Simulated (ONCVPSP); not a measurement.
# Oxygen: generating and testing an ONCV potential

Do these settings give a usable potential? It is generated, then checked for transferability, scattering, ghosts and hardness.

Method: ONCVPSP 4.0.1.1 (patched build), PBE, scalar-relativistic.

## (1) Settings

The settings as typed:

```json
{"element": "oxygen (O, Z = 8)", "type": "optimised norm-conserving Vanderbilt (ONCV)", "frozen core": "[He]", "valence charge": "6", "reference configuration": "2s2 2p4", "partial waves": "2s: rc 0.65 bohr, ncon 5, nbas 8, qcut 10.2 1/bohr, local; 2p: rc 1.40 bohr, ncon 5, nbas 8, qcut 9.1 1/bohr, 2 projectors, debl 2.4 Ha", "local potential": "the s channel", "core correction": "Teter function fitted to the true core (icmod 2), fcfact 0.65"}
```

## (2) Generating the potential

Contents of O.dat:

```
# ATOM AND REFERENCE CONFIGURATION
# atsym  z   nc   nv     iexc    psfile
  O 8.00    1    2        4      upf
#
#   n    l    f
    1    0    2.00
    2    0    2.00
    2    1    4.00
#
# PSEUDOPOTENTIAL AND OPTIMIZATION
# lmax
    1
#
#   l,   rc,      ep,       ncon, nbas, qcut
    0    0.65    0.00    5    8   10.20
    1    1.40    0.00    5    8    9.10
#
# LOCAL POTENTIAL
# lloc, lpopt,  rc(5),   dvloc0
    0    5    0.65    0.00
#
# VANDERBILT-KLEINMAN-BYLANDER PROJECTORs
# l, nproj, debl
    0    0    1.60
    1    2    2.40
#
# MODEL CORE CHARGE
# icmod, fcfact, rcfact
    2    0.65    0.85
#
# LOG DERIVATIVE ANALYSIS
# epsh1, epsh2, depsh
   -2.00    5.00    0.02
#
# OUTPUT GRID
# rlmax, drl
    6.00    0.01
#
# TEST CONFIGURATIONS
# ncnf
    4
# nvcnf
#   n    l    f
    2
    2    0    2.00
    2    1    3.00
#
    2
    2    0    2.00
    2    1    2.00
#
    2
    2    0    2.00
    2    1    1.00
#
    2
    2    0    1.00
    2    1    4.00
#
```

On the command line:

```console
oncvpsp.x < O.dat > O.out
```

What the program wrote to O.out (without the consistency checks and plot data):

```text
ONCVPSP  (Optimized Norm-Conservinng Vanderbilt PSeudopotential)
scalar-relativistic version 4.0.1.1, modified

#   n    l    f        energy (Ha)
    1    0    2.00    -1.8914769E+01
    2    0    2.00    -8.8057190E-01
    2    1    4.00    -3.3186936E-01

Reference configufation results
  iterations    20
  all-electron total energy (Ha)   -7.50018258D+01

Begin loop to  construct optimized pseudo wave functions
and semi-local pseudopoentials for all angular momenta

Calculating optimized projector #   1

 for l=   0

    Fraction of norm inside rc  0.148219
    Optimizing pswf for qcut=  10.22 a_B^-1,  ecut=  52.19 Ha
    Residual kinetic energy error=  6.85D-03 Ha

    Energy error per electron        Cutoff
         Ha          eV             Ha
         0.01000     0.27211       30.20
         0.00100     0.02721      316.62
         0.00010     0.00272      391.84
         0.00001     0.00027      439.07

   Wellstate for l =  1  n =  4
     eigenvalue =   2.0681
     asymptotic potential =   2.5681
     half-point radius =  3.3995

Calculating optimized projector #   1

 for l=   1

    Fraction of norm inside rc  0.662752
    Optimizing pswf for qcut=   9.11 a_B^-1,  ecut=  41.53 Ha
    Residual kinetic energy error=  6.95D-05 Ha

    Energy error per electron        Cutoff
         Ha          eV             Ha
         0.01000     0.27211       26.36
         0.00100     0.02721       33.82
         0.00010     0.00272       40.30
         0.00001     0.00027       88.32

Calculating optimized projector #   2

 for l=   1

    Fraction of norm inside rc  0.095453
    Optimizing pswf for qcut=   9.11 a_B^-1,  ecut=  41.53 Ha
    Residual kinetic energy error=  1.89D-04 Ha

    Energy error per electron        Cutoff
         Ha          eV             Ha
         0.01000     0.27211       26.81
         0.00100     0.02721       35.88
         0.00010     0.00272       44.70
         0.00001     0.00027      109.04

Construct Vanderbilt / Kleinmman-Bylander projectors

B matrix Hermiticity error, ll=   1
   1   2   -1.0261E-04

  Orthonormal projector coefficients -1.1225E+01 -1.7350E+00

Model core correction analysis
  based on d2Exc/dn_idn_j

d2excae - all-electron derivatives

   -5.340139D-02   -4.550065D-02
   -4.550282D-02   -4.343596D-02

d2excps - pseudofunction derivatives with no core correction

   -5.193680D-02   -4.739684D-02
   -4.739803D-02   -4.536180D-02

rms 2nd derivative error    1.805630E-03

amplitude prefactor, scale prefactor
   10.1839    1.2091

d2excps - pseudofunction derivatives with core correction

   -5.193963D-02   -4.742702D-02
   -4.742852D-02   -4.540432D-02

rms 2nd derivative error    1.832373E-03

Pseudoatom total energy  -15.759173

Diagnostic tests using Vanderbilt-Kleinman-Bylander pseudopotentials
  1 or more projectors used as specified by nproj input data

   l    rcore       rmatch      e in        delta e   norm test  slope test

   0   0.6518857   0.6716784  -0.8805719  -0.0000055   1.0000090   0.9999983

   1   1.4018870   1.4444513  -0.3318694  -0.0000034   1.0000345   1.0000455
   1   1.4018870   1.4444513   2.0681306   0.0000206   1.0001165   1.0001165

 Testing for bound ghosts
   n   l    E NL Schr. Eq   E Basis Diag.   E Cutoff

   2   1       -0.331873       -0.321422    153.68

 Testing for highly-localized positive-energy ghosts
       l    <radius>/rc     E Basis Diag.   E Cutoff

Test configuration 0

   n   l     f        eae           eps        diff
   1   0  2.0000  -18.91476935
   2   0  2.0000   -0.88057190   -0.88057742   -5.51D-06
   2   1  4.0000   -0.33186936   -0.33187280   -3.44D-06

    Total energies and differences
      AE_ref= -7.50018258D+01  AE_tst= -7.50018258D+01  dif=  0.00D+00
      PS_ref= -1.57591728D+01  PS_tst= -1.57591728D+01  dif=  5.33D-15
      PSP excitation error= -5.33D-15

Test configuration 1

   n   l     f        eae           eps        diff
   1   0  2.0000  -19.60819054
   2   0  2.0000   -1.45761465   -1.45758556    2.91D-05
   2   1  3.0000   -0.89851879   -0.89692441    1.59D-03

    Total energies and differences
      AE_ref= -7.50018258D+01  AE_tst= -7.43980121D+01  dif=  6.04D-01
      PS_ref= -1.57591728D+01  PS_tst= -1.51558837D+01  dif=  6.03D-01
      PSP excitation error=  5.25D-04

Test configuration 2

   n   l     f        eae           eps        diff
   1   0  2.0000  -20.49678569
   2   0  2.0000   -2.14418580   -2.14201922    2.17D-03
   2   1  2.0000   -1.58911092   -1.58116457    7.95D-03

    Total energies and differences
      AE_ref= -7.50018258D+01  AE_tst= -7.31637494D+01  dif=  1.84D+00
      PS_ref= -1.57591728D+01  PS_tst= -1.39257785D+01  dif=  1.83D+00
      PSP excitation error=  4.68D-03

Test configuration 3

   n   l     f        eae           eps        diff
   1   0  2.0000  -21.56493167
   2   0  2.0000   -2.92121457   -2.91196798    9.25D-03
   2   1  1.0000   -2.38713604   -2.36326753    2.39D-02

    Total energies and differences
      AE_ref= -7.50018258D+01  AE_tst= -7.11841145D+01  dif=  3.82D+00
      PS_ref= -1.57591728D+01  PS_tst= -1.19609435D+01  dif=  3.80D+00
      PSP excitation error=  1.95D-02

Test configuration 4

   n   l     f        eae           eps        diff
   1   0  2.0000  -19.61220693
   2   0  1.0000   -1.46270236   -1.46364141   -9.39D-04
   2   1  4.0000   -0.90252812   -0.90321730   -6.89D-04

    Total energies and differences
      AE_ref= -7.50018258D+01  AE_tst= -7.38383737D+01  dif=  1.16D+00
      PS_ref= -1.57591728D+01  PS_tst= -1.45953382D+01  dif=  1.16D+00
      PSP excitation error= -3.82D-04
```

Wall time 2.2 s (1 thread of AMD EPYC 7R43, shared host).

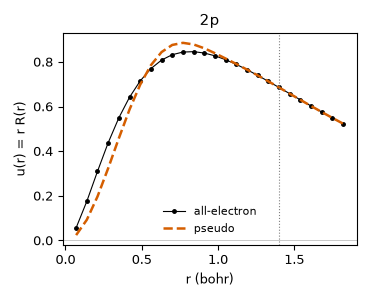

All-electron and pseudo partial waves (2p), with the matching radii dotted. The curves join 26 sampled radii.

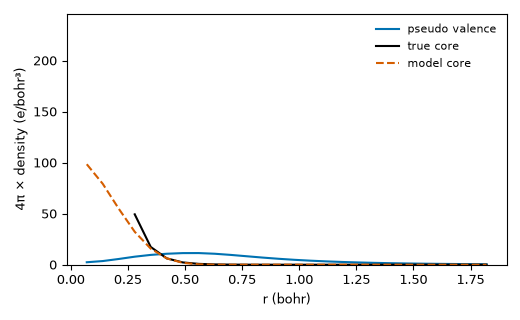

Valence density, true core and model core. The true core is left out near the nucleus, where the program caps it.

## (3) Transferability, from the output's test configurations

Energies count from the reference configuration 2s2 2p4; the error is all-electron less pseudo.

```csv
valence configuration,charge,ΔE all-electron (eV),error AE − PS (meV)
2s2 2p3,+1,16.431,+14
2s2 2p2,+2,50.017,+127
2s2 2p1,+3,103.886,+531
2s1 2p4,+1,31.659,-10
```

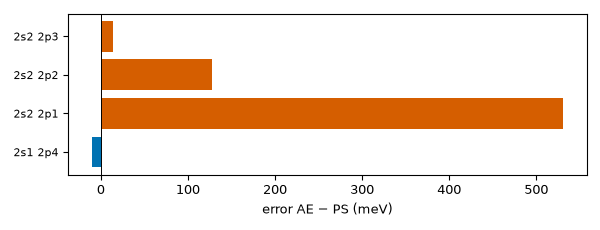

Error of the potential in each test configuration.

## (4) Does it scatter like the atom?

Taken from the files of the generation run. The phase is arctan(r·R′/R) of the radial function R, unwrapped, with energies in Ha. A pole is an energy at which the radial function vanishes at the test radius. The pseudo phase is shifted by a multiple of π to meet the all-electron one at the reference energy. Levels narrower than the energy grid can be missing from the poles. The last column is the largest difference on the grid between −0.5 and +0.5 Ha.

| channel | radius (bohr) | reference (Ha) | poles AE | poles PS | window around the reference with phases within 0.05 rad (Ha) | largest difference near zero (rad) |
| --- | --- | --- | --- | --- | --- | --- |
| s | 0.66 | -0.88 | none | none | the whole range | 0.003 |
| p | 1.42 | -0.33 | 0.65 | 0.65 | the whole range | 0.000 |

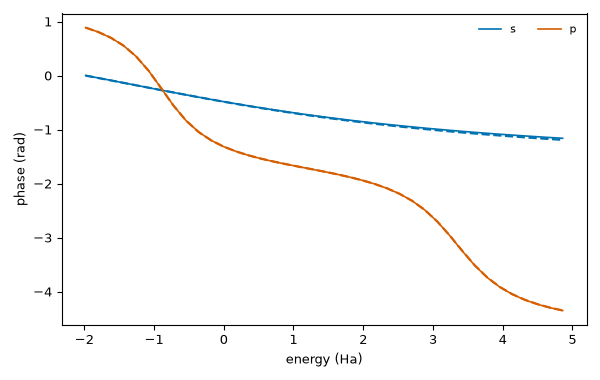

Phases by channel: all-electron solid, pseudo dashed.

## (5) Convergence and ghost test

From the same output: the cutoffs (Ha) at which the residual kinetic energy of the hardest occupied pseudo-wave falls to 1 and 0.1 mHa per electron are 317 Ha and 392 Ha.

The program's own ghost test: no bound ghost flagged; no localised positive-energy state flagged.

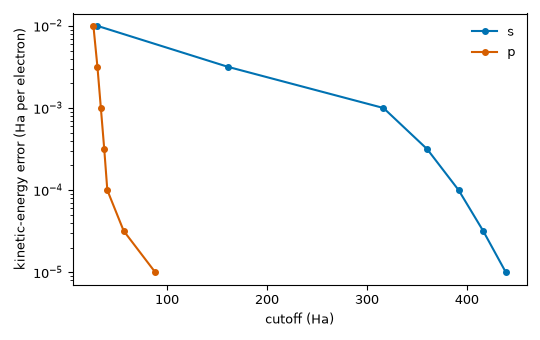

Convergence profile of the first projector's wave in each channel.

## (6) Summary of results

```
                                                quantity                  value
  cutoffs for 1 and 0.1 mHa per electron, occupied waves      317 Ha and 392 Ha
                                            bound ghosts             none found
                                          GHOST(+) flags     none at low energy
                            largest test error (AE − PS)  +531 meV, for 2s2 2p1
largest phase difference near zero energy, channels read              0.003 rad
 rms error of d²Exc/dn², without and with the model core      1.81 and 1.83 mHa
```

In words: By total energies transferability is poor: the largest error is 531 meV on 103.9 eV, for 2s2 2p1. That test lies far up in energy; among those under 40 eV, nearer to bonding, the largest error is 14 meV. It counts as very hard, with 317 Ha needed at the looser tolerance. At the looser tolerance the 2s wave is the slowest; 2p needs 34 Ha. No bound ghost shows below the valence levels. Near zero energy the phases of the channels with partial waves agree within 0.003 rad. These are tests on the free atom; a crystal test is still owed.
